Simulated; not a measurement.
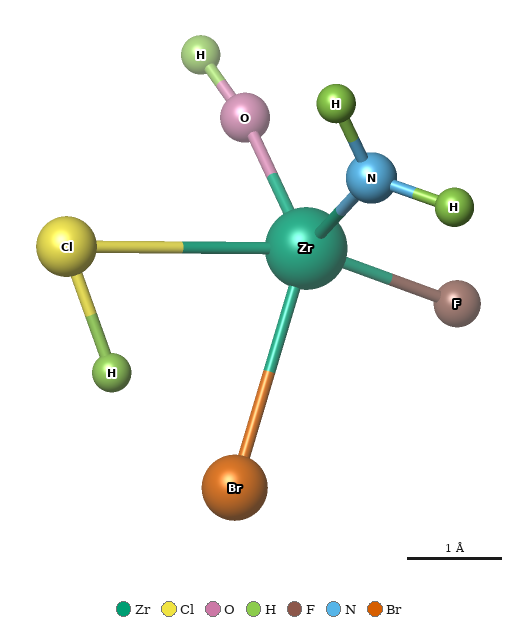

The starting structure (ball-and-stick view, seen at a tilt). Sticks mark near contacts.

Run report: ZrNH4BrClOF, molecular dynamics (part 1 of 3)

- system: ZrNH4BrClOF
- method: RKS LDA/def2-SVP

It belongs to a series of runs on one base structure; here: dynamics from the highest image of the converged band.

**Log**
```
Engine: dft, aarch64-unknown-linux-gnu
Functional definition: SPW92
  exchange = slater_x
  correlation = pw_c
1513 factors; their error is unknown
mean field evaluation 1: about -89957.8481 eV, gradient 9.4e1 eV
mean field evaluation 2: about -89788.3416 eV, gradient 2.7e2 eV
mean field evaluation 4: about -89972.6697 eV, gradient 2.8e1 eV
mean field evaluation 8: about -89974.3526 eV, gradient 5.1e-1 eV
mean field evaluation 16: about -89974.2570 eV, gradient 1.0e-3 eV
mean field -89974.25696772 eV, -3306.4929568218 hartree, gradient 6.7e-5 eV, S^2 0.000000; 0 other end points of the search recorded, 0 dependent functions left out
the calculation of the forces begins
reference -89974.25705018 eV, -3306.4929598524 hartree; 46, 46 occupied and 97, 97 virtual orbitals, 1513 factors
md step     0: t =     0.00 fs  T =   300.0 K  F+E_penalty+E_count = -89974.25696772 eV  E_kin = 0.310224 eV  conserved = -89973.94674372 eV  (31 SCF iters)
these checks for a lower state are left out or cut short: starts, cluster_reference, orbital_swaps, neighbouring_geometries, increment
1513 factors; their error is unknown
mean field -89974.25522257 eV, -3306.4928926889 hartree, gradient 9.6e-6 eV, S^2 0.000000; 0 other end points of the search recorded, 0 dependent functions left out
the calculation of the forces begins
reference -89974.25530499 eV, -3306.4928957176 hartree; 46, 46 occupied and 97, 97 virtual orbitals, 1513 factors
md step     1: t =     0.50 fs  T =   298.3 K  F+E_penalty+E_count = -89974.25522257 eV  E_kin = 0.308487 eV  conserved = -89973.94673510 eV  (32 SCF iters)
[... from here on the SCF iterations and repeated set-up lines of each step are left out, up to the last step ...]
md step     2: t =     1.00 fs  T =   293.5 K  F+E_penalty+E_count = -89974.25020641 eV  E_kin = 0.303531 eV  conserved = -89973.94667494 eV  (32 SCF iters)
md step     3: t =     1.50 fs  T =   286.6 K  F+E_penalty+E_count = -89974.24293641 eV  E_kin = 0.296349 eV  conserved = -89973.94658762 eV  (32 SCF iters)
md step     4: t =     2.00 fs  T =   278.8 K  F+E_penalty+E_count = -89974.23484334 eV  E_kin = 0.288337 eV  conserved = -89973.94650682 eV  (32 SCF iters)
md step     5: t =     2.50 fs  T =   271.5 K  F+E_penalty+E_count = -89974.22723984 eV  E_kin = 0.280779 eV  conserved = -89973.94646081 eV  (32 SCF iters)
md step     6: t =     3.00 fs  T =   265.4 K  F+E_penalty+E_count = -89974.22087485 eV  E_kin = 0.274414 eV  conserved = -89973.94646115 eV  (32 SCF iters)
md step     7: t =     3.50 fs  T =   260.4 K  F+E_penalty+E_count = -89974.21574601 eV  E_kin = 0.269246 eV  conserved = -89973.94650005 eV  (32 SCF iters)
md step     8: t =     4.00 fs  T =   255.9 K  F+E_penalty+E_count = -89974.21122271 eV  E_kin = 0.264669 eV  conserved = -89973.94655397 eV  (32 SCF iters)
md step     9: t =     4.50 fs  T =   251.3 K  F+E_penalty+E_count = -89974.20641486 eV  E_kin = 0.259821 eV  conserved = -89973.94659415 eV  (32 SCF iters)
md step    10: t =     5.00 fs  T =   245.7 K  F+E_penalty+E_count = -89974.20062642 eV  E_kin = 0.254028 eV  conserved = -89973.94659875 eV  (32 SCF iters)
md step    11: t =     5.50 fs  T =   239.0 K  F+E_penalty+E_count = -89974.19370312 eV  E_kin = 0.247140 eV  conserved = -89973.94656285 eV  (31 SCF iters)
md step    12: t =     6.00 fs  T =   231.7 K  F+E_penalty+E_count = -89974.18612039 eV  E_kin = 0.239621 eV  conserved = -89973.94649979 eV  (32 SCF iters)
md step    13: t =     6.50 fs  T =   224.7 K  F+E_penalty+E_count = -89974.17877330 eV  E_kin = 0.232336 eV  conserved = -89973.94643765 eV  (32 SCF iters)
md step    14: t =     7.00 fs  T =   218.7 K  F+E_penalty+E_count = -89974.17255518 eV  E_kin = 0.226151 eV  conserved = -89973.94640443 eV  (32 SCF iters)
md step    15: t =     7.50 fs  T =   214.2 K  F+E_penalty+E_count = -89974.16793270 eV  E_kin = 0.221518 eV  conserved = -89973.94641511 eV  (32 SCF iters)
md step    16: t =     8.00 fs  T =   211.1 K  F+E_penalty+E_count = -89974.16472161 eV  E_kin = 0.218257 eV  conserved = -89973.94646417 eV  (32 SCF iters)
md step    17: t =     8.50 fs  T =   208.5 K  F+E_penalty+E_count = -89974.16217097 eV  E_kin = 0.215642 eV  conserved = -89973.94652936 eV  (32 SCF iters)
md step    18: t =     9.00 fs  T =   205.7 K  F+E_penalty+E_count = -89974.15930383 eV  E_kin = 0.212721 eV  conserved = -89973.94658281 eV  (32 SCF iters)
md step    19: t =     9.50 fs  T =   201.9 K  F+E_penalty+E_count = -89974.15534270 eV  E_kin = 0.208739 eV  conserved = -89973.94660379 eV  (33 SCF iters)
md step    20: t =    10.00 fs  T =   196.7 K  F+E_penalty+E_count = -89974.15001953 eV  E_kin = 0.203431 eV  conserved = -89973.94658820 eV  (32 SCF iters)
md step    21: t =    10.50 fs  T =   190.6 K  F+E_penalty+E_count = -89974.14363502 eV  E_kin = 0.197087 eV  conserved = -89973.94654850 eV  (32 SCF iters)
md step    22: t =    11.00 fs  T =   184.1 K  F+E_penalty+E_count = -89974.13686108 eV  E_kin = 0.190354 eV  conserved = -89973.94650708 eV  (32 SCF iters)
md step    23: t =    11.50 fs  T =   177.8 K  F+E_penalty+E_count = -89974.13039389 eV  E_kin = 0.183910 eV  conserved = -89973.94648365 eV  (32 SCF iters)
md step    24: t =    12.00 fs  T =   172.3 K  F+E_penalty+E_count = -89974.12463603 eV  E_kin = 0.178148 eV  conserved = -89973.94648804 eV  (32 SCF iters)
md step    25: t =    12.50 fs  T =   167.3 K  F+E_penalty+E_count = -89974.11955052 eV  E_kin = 0.173037 eV  conserved = -89973.94651394 eV  (32 SCF iters)
md step    26: t =    13.00 fs  T =   162.7 K  F+E_penalty+E_count = -89974.11475510 eV  E_kin = 0.168211 eV  conserved = -89973.94654376 eV  (31 SCF iters)
md step    27: t =    13.50 fs  T =   157.9 K  F+E_penalty+E_count = -89974.10979357 eV  E_kin = 0.163236 eV  conserved = -89973.94655781 eV  (32 SCF iters)
md step    28: t =    14.00 fs  T =   152.7 K  F+E_penalty+E_count = -89974.10443980 eV  E_kin = 0.157895 eV  conserved = -89973.94654499 eV  (32 SCF iters)
md step    29: t =    14.50 fs  T =   147.3 K  F+E_penalty+E_count = -89974.09887518 eV  E_kin = 0.152367 eV  conserved = -89973.94650775 eV  (32 SCF iters)
md step    30: t =    15.00 fs  T =   142.3 K  F+E_penalty+E_count = -89974.09365618 eV  E_kin = 0.147196 eV  conserved = -89973.94646020 eV  (32 SCF iters)
md step    31: t =    15.50 fs  T =   138.4 K  F+E_penalty+E_count = -89974.08950245 eV  E_kin = 0.143082 eV  conserved = -89973.94642004 eV  (32 SCF iters)
md step    32: t =    16.00 fs  T =   136.0 K  F+E_penalty+E_count = -89974.08702600 eV  E_kin = 0.140626 eV  conserved = -89973.94640020 eV  (32 SCF iters)
md step    33: t =    16.50 fs  T =   135.5 K  F+E_penalty+E_count = -89974.08652817 eV  E_kin = 0.140123 eV  conserved = -89973.94640510 eV  (32 SCF iters)
md step    34: t =    17.00 fs  T =   136.8 K  F+E_penalty+E_count = -89974.08792545 eV  E_kin = 0.141494 eV  conserved = -89973.94643184 eV  (32 SCF iters)
md step    35: t =    17.50 fs  T =   139.6 K  F+E_penalty+E_count = -89974.09079183 eV  E_kin = 0.144319 eV  conserved = -89973.94647285 eV  (32 SCF iters)
md step    36: t =    18.00 fs  T =   143.1 K  F+E_penalty+E_count = -89974.09447763 eV  E_kin = 0.147960 eV  conserved = -89973.94651788 eV  (32 SCF iters)
md step    37: t =    18.50 fs  T =   146.7 K  F+E_penalty+E_count = -89974.09827170 eV  E_kin = 0.151716 eV  conserved = -89973.94655575 eV  (32 SCF iters)
md step    38: t =    19.00 fs  T =   149.9 K  F+E_penalty+E_count = -89974.10157390 eV  E_kin = 0.154996 eV  conserved = -89973.94657786 eV  (32 SCF iters)
md step    39: t =    19.50 fs  T =   152.3 K  F+E_penalty+E_count = -89974.10402537 eV  E_kin = 0.157443 eV  conserved = -89973.94658198 eV  (32 SCF iters)
md step    40: t =    20.00 fs  T =   153.7 K  F+E_penalty+E_count = -89974.10553996 eV  E_kin = 0.158967 eV  conserved = -89973.94657333 eV  (32 SCF iters)
md step    41: t =    20.50 fs  T =   154.4 K  F+E_penalty+E_count = -89974.10622105 eV  E_kin = 0.159658 eV  conserved = -89973.94656283 eV  (32 SCF iters)
md step    42: t =    21.00 fs  T =   154.4 K  F+E_penalty+E_count = -89974.10620812 eV  E_kin = 0.159650 eV  conserved = -89973.94655858 eV  (32 SCF iters)
md step    43: t =    21.50 fs  T =   153.8 K  F+E_penalty+E_count = -89974.10555522 eV  E_kin = 0.158994 eV  conserved = -89973.94656157 eV  (32 SCF iters)
md step    44: t =    22.00 fs  T =   152.5 K  F+E_penalty+E_count = -89974.10421461 eV  E_kin = 0.157649 eV  conserved = -89973.94656611 eV  (32 SCF iters)
md step    45: t =    22.50 fs  T =   150.4 K  F+E_penalty+E_count = -89974.10212501 eV  E_kin = 0.155561 eV  conserved = -89973.94656437 eV  (32 SCF iters)
md step    46: t =    23.00 fs  T =   147.7 K  F+E_penalty+E_count = -89974.09932651 eV  E_kin = 0.152773 eV  conserved = -89973.94655338 eV  (32 SCF iters)
md step    47: t =    23.50 fs  T =   144.5 K  F+E_penalty+E_count = -89974.09600283 eV  E_kin = 0.149466 eV  conserved = -89973.94653720 eV  (32 SCF iters)
md step    48: t =    24.00 fs  T =   141.1 K  F+E_penalty+E_count = -89974.09241885 eV  E_kin = 0.145896 eV  conserved = -89973.94652321 eV  (32 SCF iters)
md step    49: t =    24.50 fs  T =   137.6 K  F+E_penalty+E_count = -89974.08881337 eV  E_kin = 0.142299 eV  conserved = -89973.94651459 eV  (32 SCF iters)
md step    50: t =    25.00 fs  T =   134.3 K  F+E_penalty+E_count = -89974.08534801 eV  E_kin = 0.138840 eV  conserved = -89973.94650805 eV  (32 SCF iters)
md step    51: t =    25.50 fs  T =   131.2 K  F+E_penalty+E_count = -89974.08215079 eV  E_kin = 0.135653 eV  conserved = -89973.94649775 eV  (32 SCF iters)
md step    52: t =    26.00 fs  T =   128.5 K  F+E_penalty+E_count = -89974.07939623 eV  E_kin = 0.132914 eV  conserved = -89973.94648230 eV  (32 SCF iters)
md step    53: t =    26.50 fs  T =   126.5 K  F+E_penalty+E_count = -89974.07732210 eV  E_kin = 0.130854 eV  conserved = -89973.94646761 eV  (32 SCF iters)
md step    54: t =    27.00 fs  T =   125.4 K  F+E_penalty+E_count = -89974.07614228 eV  E_kin = 0.129680 eV  conserved = -89973.94646269 eV  (32 SCF iters)
md step    55: t =    27.50 fs  T =   125.2 K  F+E_penalty+E_count = -89974.07591546 eV  E_kin = 0.129443 eV  conserved = -89973.94647236 eV  (32 SCF iters)
md step    56: t =    28.00 fs  T =   125.7 K  F+E_penalty+E_count = -89974.07647578 eV  E_kin = 0.129983 eV  conserved = -89973.94649327 eV  (32 SCF iters)
md step    57: t =    28.50 fs  T =   126.7 K  F+E_penalty+E_count = -89974.07748321 eV  E_kin = 0.130967 eV  conserved = -89973.94651668 eV  (32 SCF iters)
md step    58: t =    29.00 fs  T =   127.7 K  F+E_penalty+E_count = -89974.07855604 eV  E_kin = 0.132021 eV  conserved = -89973.94653482 eV  (32 SCF iters)
md step    59: t =    29.50 fs  T =   128.5 K  F+E_penalty+E_count = -89974.07939315 eV  E_kin = 0.132848 eV  conserved = -89973.94654520 eV  (32 SCF iters)
md step    60: t =    30.00 fs  T =   128.9 K  F+E_penalty+E_count = -89974.07981933 eV  E_kin = 0.133269 eV  conserved = -89973.94654993 eV  (32 SCF iters)
md step    61: t =    30.50 fs  T =   128.8 K  F+E_penalty+E_count = -89974.07976018 eV  E_kin = 0.133208 eV  conserved = -89973.94655204 eV  (32 SCF iters)
md step    62: t =    31.00 fs  T =   128.3 K  F+E_penalty+E_count = -89974.07920023 eV  E_kin = 0.132648 eV  conserved = -89973.94655239 eV  (32 SCF iters)
md step    63: t =    31.50 fs  T =   127.3 K  F+E_penalty+E_count = -89974.07816422 eV  E_kin = 0.131613 eV  conserved = -89973.94655114 eV  (32 SCF iters)
md step    64: t =    32.00 fs  T =   125.9 K  F+E_penalty+E_count = -89974.07670623 eV  E_kin = 0.130156 eV  conserved = -89973.94655007 eV  (32 SCF iters)
md step    65: t =    32.50 fs  T =   124.1 K  F+E_penalty+E_count = -89974.07487414 eV  E_kin = 0.128321 eV  conserved = -89973.94655297 eV  (32 SCF iters)
md step    66: t =    33.00 fs  T =   121.9 K  F+E_penalty+E_count = -89974.07265316 eV  E_kin = 0.126092 eV  conserved = -89973.94656081 eV  (32 SCF iters)
md step    67: t =    33.50 fs  T =   119.3 K  F+E_penalty+E_count = -89974.06995289 eV  E_kin = 0.123384 eV  conserved = -89973.94656842 eV  (32 SCF iters)
md step    68: t =    34.00 fs  T =   116.2 K  F+E_penalty+E_count = -89974.06669113 eV  E_kin = 0.120126 eV  conserved = -89973.94656519 eV  (32 SCF iters)
md step    69: t =    34.50 fs  T =   112.6 K  F+E_penalty+E_count = -89974.06295301 eV  E_kin = 0.116410 eV  conserved = -89973.94654255 eV  (32 SCF iters)
md step    70: t =    35.00 fs  T =   108.9 K  F+E_penalty+E_count = -89974.05911640 eV  E_kin = 0.112615 eV  conserved = -89973.94650172 eV  (32 SCF iters)
md step    71: t =    35.50 fs  T =   105.8 K  F+E_penalty+E_count = -89974.05582961 eV  E_kin = 0.109374 eV  conserved = -89973.94645556 eV  (32 SCF iters)
md step    72: t =    36.00 fs  T =   103.9 K  F+E_penalty+E_count = -89974.05381357 eV  E_kin = 0.107391 eV  conserved = -89973.94642292 eV  (32 SCF iters)
md step    73: t =    36.50 fs  T =   103.6 K  F+E_penalty+E_count = -89974.05357394 eV  E_kin = 0.107155 eV  conserved = -89973.94641865 eV  (31 SCF iters)
md step    74: t =    37.00 fs  T =   105.1 K  F+E_penalty+E_count = -89974.05517371 eV  E_kin = 0.108728 eV  conserved = -89973.94644550 eV  (31 SCF iters)
md step    75: t =    37.50 fs  T =   108.0 K  F+E_penalty+E_count = -89974.05818928 eV  E_kin = 0.111697 eV  conserved = -89973.94649271 eV  (32 SCF iters)
md step    76: t =    38.00 fs  T =   111.5 K  F+E_penalty+E_count = -89974.06187389 eV  E_kin = 0.115332 eV  conserved = -89973.94654158 eV  (32 SCF iters)
md step    77: t =    38.50 fs  T =   115.0 K  F+E_penalty+E_count = -89974.06544481 eV  E_kin = 0.118870 eV  conserved = -89973.94657460 eV  (32 SCF iters)
md step    78: t =    39.00 fs  T =   117.8 K  F+E_penalty+E_count = -89974.06835615 eV  E_kin = 0.121773 eV  conserved = -89973.94658305 eV  (32 SCF iters)
md step    79: t =    39.50 fs  T =   119.8 K  F+E_penalty+E_count = -89974.07044082 eV  E_kin = 0.123872 eV  conserved = -89973.94656891 eV  (32 SCF iters)
md step    80: t =    40.00 fs  T =   121.2 K  F+E_penalty+E_count = -89974.07188143 eV  E_kin = 0.125338 eV  conserved = -89973.94654353 eV  (32 SCF iters)
md step    81: t =    40.50 fs  T =   122.3 K  F+E_penalty+E_count = -89974.07303907 eV  E_kin = 0.126517 eV  conserved = -89973.94652184 eV  (32 SCF iters)
md step    82: t =    41.00 fs  T =   123.5 K  F+E_penalty+E_count = -89974.07422217 eV  E_kin = 0.127705 eV  conserved = -89973.94651684 eV  (32 SCF iters)
md step    83: t =    41.50 fs  T =   124.7 K  F+E_penalty+E_count = -89974.07549018 eV  E_kin = 0.128957 eV  conserved = -89973.94653288 eV  (32 SCF iters)
md step    84: t =    42.00 fs  T =   125.7 K  F+E_penalty+E_count = -89974.07658549 eV  E_kin = 0.130022 eV  conserved = -89973.94656334 eV  (32 SCF iters)
md step    85: t =    42.50 fs  T =   126.1 K  F+E_penalty+E_count = -89974.07703694 eV  E_kin = 0.130444 eV  conserved = -89973.94659341 eV  (31 SCF iters)
md step    86: t =    43.00 fs  T =   125.5 K  F+E_penalty+E_count = -89974.07639700 eV  E_kin = 0.129791 eV  conserved = -89973.94660556 eV  (32 SCF iters)
md step    87: t =    43.50 fs  T =   123.7 K  F+E_penalty+E_count = -89974.07450474 eV  E_kin = 0.127915 eV  conserved = -89973.94659003 eV  (32 SCF iters)
md step    88: t =    44.00 fs  T =   121.0 K  F+E_penalty+E_count = -89974.07163253 eV  E_kin = 0.125083 eV  conserved = -89973.94654967 eV  (32 SCF iters)
md step    89: t =    44.50 fs  T =   117.9 K  F+E_penalty+E_count = -89974.06843593 eV  E_kin = 0.121937 eV  conserved = -89973.94649925 eV  (32 SCF iters)
md step    90: t =    45.00 fs  T =   115.3 K  F+E_penalty+E_count = -89974.06571726 eV  E_kin = 0.119257 eV  conserved = -89973.94645981 eV  (32 SCF iters)
md step    91: t =    45.50 fs  T =   113.8 K  F+E_penalty+E_count = -89974.06409854 eV  E_kin = 0.117650 eV  conserved = -89973.94644880 eV  (32 SCF iters)
md step    92: t =    46.00 fs  T =   113.4 K  F+E_penalty+E_count = -89974.06374852 eV  E_kin = 0.117276 eV  conserved = -89973.94647221 eV  (32 SCF iters)
md step    93: t =    46.50 fs  T =   113.9 K  F+E_penalty+E_count = -89974.06429295 eV  E_kin = 0.117773 eV  conserved = -89973.94652031 eV  (32 SCF iters)
md step    94: t =    47.00 fs  T =   114.5 K  F+E_penalty+E_count = -89974.06496895 eV  E_kin = 0.118398 eV  conserved = -89973.94657103 eV  (32 SCF iters)
md step    95: t =    47.50 fs  T =   114.5 K  F+E_penalty+E_count = -89974.06497098 eV  E_kin = 0.118371 eV  conserved = -89973.94659951 eV  (32 SCF iters)
md step    96: t =    48.00 fs  T =   113.4 K  F+E_penalty+E_count = -89974.06383327 eV  E_kin = 0.117242 eV  conserved = -89973.94659157 eV  (32 SCF iters)
md step    97: t =    48.50 fs  T =   111.3 K  F+E_penalty+E_count = -89974.06165049 eV  E_kin = 0.115099 eV  conserved = -89973.94655182 eV  (32 SCF iters)
md step    98: t =    49.00 fs  T =   108.8 K  F+E_penalty+E_count = -89974.05900829 eV  E_kin = 0.112506 eV  conserved = -89973.94650270 eV  (32 SCF iters)
md step    99: t =    49.50 fs  T =   106.5 K  F+E_penalty+E_count = -89974.05664360 eV  E_kin = 0.110171 eV  conserved = -89973.94647293 eV  (32 SCF iters)
md step   100: t =    50.00 fs  T =   105.0 K  F+E_penalty+E_count = -89974.05501074 eV  E_kin = 0.108530 eV  conserved = -89973.94648095 eV  (32 SCF iters)
md step   101: t =    50.50 fs  T =   103.9 K  F+E_penalty+E_count = -89974.05399817 eV  E_kin = 0.107473 eV  conserved = -89973.94652525 eV  (32 SCF iters)
md step   102: t =    51.00 fs  T =   102.9 K  F+E_penalty+E_count = -89974.05295593 eV  E_kin = 0.106372 eV  conserved = -89973.94658362 eV  (32 SCF iters)
md step   103: t =    51.50 fs  T =   101.0 K  F+E_penalty+E_count = -89974.05102730 eV  E_kin = 0.104401 eV  conserved = -89973.94662645 eV  (32 SCF iters)
md step   104: t =    52.00 fs  T =    97.6 K  F+E_penalty+E_count = -89974.04760349 eV  E_kin = 0.100973 eV  conserved = -89973.94663076 eV  (32 SCF iters)
md step   105: t =    52.50 fs  T =    92.9 K  F+E_penalty+E_count = -89974.04267723 eV  E_kin = 0.096087 eV  conserved = -89973.94659004 eV  (32 SCF iters)
md step   106: t =    53.00 fs  T =    87.4 K  F+E_penalty+E_count = -89974.03693913 eV  E_kin = 0.090423 eV  conserved = -89973.94651614 eV  (32 SCF iters)
md step   107: t =    53.50 fs  T =    82.4 K  F+E_penalty+E_count = -89974.03159028 eV  E_kin = 0.085157 eV  conserved = -89973.94643349 eV  (32 SCF iters)
md step   108: t =    54.00 fs  T =    78.9 K  F+E_penalty+E_count = -89974.02795695 eV  E_kin = 0.081587 eV  conserved = -89973.94637041 eV  (32 SCF iters)
md step   109: t =    54.50 fs  T =    78.0 K  F+E_penalty+E_count = -89974.02704784 eV  E_kin = 0.080700 eV  conserved = -89973.94634797 eV  (32 SCF iters)
md step   110: t =    55.00 fs  T =    80.1 K  F+E_penalty+E_count = -89974.02921205 eV  E_kin = 0.082837 eV  conserved = -89973.94637473 eV  (32 SCF iters)
md step   111: t =    55.50 fs  T =    84.7 K  F+E_penalty+E_count = -89974.03401499 eV  E_kin = 0.087575 eV  conserved = -89973.94644027 eV  (32 SCF iters)
md step   112: t =    56.00 fs  T =    90.8 K  F+E_penalty+E_count = -89974.04040301 eV  E_kin = 0.093883 eV  conserved = -89973.94651965 eV  (32 SCF iters)
md step   113: t =    56.50 fs  T =    97.2 K  F+E_penalty+E_count = -89974.04710568 eV  E_kin = 0.100525 eV  conserved = -89973.94658107 eV  (32 SCF iters)
```

Timing: the LDA/def2-SVP dynamics run behind this (10 atoms in its input) took 3.6 min of wall time on 4 threads of Arm Neoverse V2, with a peak memory of 0.23 GiB. Command: `dft run input.yaml --threads 4 --pin off --max-ram 5120MiB --backend cpu --events-out ev --progress --plain --runs-dir out`. The host was shared, and the program was a development build.
